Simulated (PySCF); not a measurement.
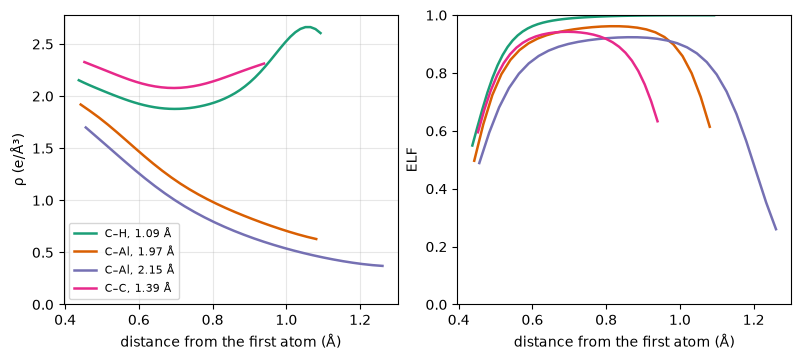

Figure 1: C16H22Al2. Total electron density and ELF along straight lines between neighbouring atoms. The curves leave out the atomic cores.

Geometry: PBE0-D3(BJ)/def2-SVP.

Method: PySCF 2.14.0, PBE0/pcSseg-1 Al:pcSseg-2, SCF density, gas phase, non-relativistic.

```yaml
atoms:
  - { symbol: Al, position_ang: [0.5773, 1.0632, -0.5842] }
  - { symbol: C, position_ang: [1.9474, 0.8099, -1.9710] }
  - { symbol: C, position_ang: [-0.0096, 2.8449, 0.0056] }
  - { symbol: C, position_ang: [-1.1730, -0.0202, -1.1990] }
  - { symbol: C, position_ang: [-2.3648, 0.7386, -1.1567] }
  - { symbol: C, position_ang: [-3.3105, 0.6859, -2.1774] }
  - { symbol: C, position_ang: [-3.0898, -0.1353, -3.2823] }
  - { symbol: C, position_ang: [-1.9258, -0.9002, -3.3626] }
  - { symbol: C, position_ang: [-0.9879, -0.8397, -2.3362] }
  - { symbol: Al, position_ang: [-0.6642, -0.9518, 0.6658] }
  - { symbol: C, position_ang: [-1.9869, -0.3657, 1.9974] }
  - { symbol: C, position_ang: [-0.2996, -2.8474, 0.2961] }
  - { symbol: C, position_ang: [1.2057, -0.0206, 1.1599] }
  - { symbol: C, position_ang: [2.3428, -0.8378, 0.9643] }
  - { symbol: C, position_ang: [3.3758, -0.9000, 1.8946] }
  - { symbol: C, position_ang: [3.3027, -0.1388, 3.0616] }
  - { symbol: C, position_ang: [2.1986, 0.6807, 3.2923] }
  - { symbol: C, position_ang: [1.1712, 0.7352, 2.3538] }
  - { symbol: H, position_ang: [2.9013, 1.2735, -1.6677] }
  - { symbol: H, position_ang: [2.1569, -0.2490, -2.1945] }
  - { symbol: H, position_ang: [1.6351, 1.2854, -2.9163] }
  - { symbol: H, position_ang: [-0.4244, 3.4207, -0.8391] }
  - { symbol: H, position_ang: [-0.7856, 2.8131, 0.7886] }
  - { symbol: H, position_ang: [0.8378, 3.4227, 0.4119] }
  - { symbol: H, position_ang: [-2.5556, 1.3875, -0.2977] }
  - { symbol: H, position_ang: [-4.2216, 1.2855, -2.1121] }
  - { symbol: H, position_ang: [-3.8295, -0.1804, -4.0860] }
  - { symbol: H, position_ang: [-1.7516, -1.5450, -4.2273] }
  - { symbol: H, position_ang: [-0.0831, -1.4486, -2.4184] }
  - { symbol: H, position_ang: [-1.7366, -0.7575, 2.9979] }
  - { symbol: H, position_ang: [-2.9929, -0.7395, 1.7418] }
  - { symbol: H, position_ang: [-2.0610, 0.7309, 2.0873] }
  - { symbol: H, position_ang: [0.0282, -3.3689, 1.2113] }
  - { symbol: H, position_ang: [-1.2079, -3.3569, -0.0676] }
  - { symbol: H, position_ang: [0.4848, -3.0007, -0.4633] }
  - { symbol: H, position_ang: [2.4197, -1.4432, 0.0567] }
  - { symbol: H, position_ang: [4.2403, -1.5429, 1.7123] }
  - { symbol: H, position_ang: [4.1115, -0.1854, 3.7955] }
  - { symbol: H, position_ang: [2.1390, 1.2778, 4.2054] }
  - { symbol: H, position_ang: [0.3134, 1.3832, 2.5523] }
```

Compare the contacts.

Answer. C–H (1.09 Å): the density is about 2 e/Å³ at the midpoint; the ELF climbs to about 1 towards the hydrogen, as it does in any bond to H; an ordinary covalent bond to hydrogen.
C–Al (1.97 Å): the density is about 0.73 e/Å³ at the midpoint; the ELF peaks at about 0.95 between the atoms (a shared but strongly polarised pair).
C–Al (2.15 Å): ρ is about 0.47 e/Å³ halfway; the ELF peaks at about 0.90 between the atoms, as expected for a shared but strongly polarised pair.
C–C (1.39 Å): ρ is about 2.1 e/Å³ halfway; the ELF peaks at about 0.95 between the atoms: localised, covalent bonding.

Time and hardware: the PBE0/pcSseg-1 Al:pcSseg-2 NMR shielding run behind this (40 atoms in its input) took 3 min of wall time on 2 threads of Intel Xeon 6975P-C, with a peak memory of 4.8 GiB. The host was shared with other jobs.
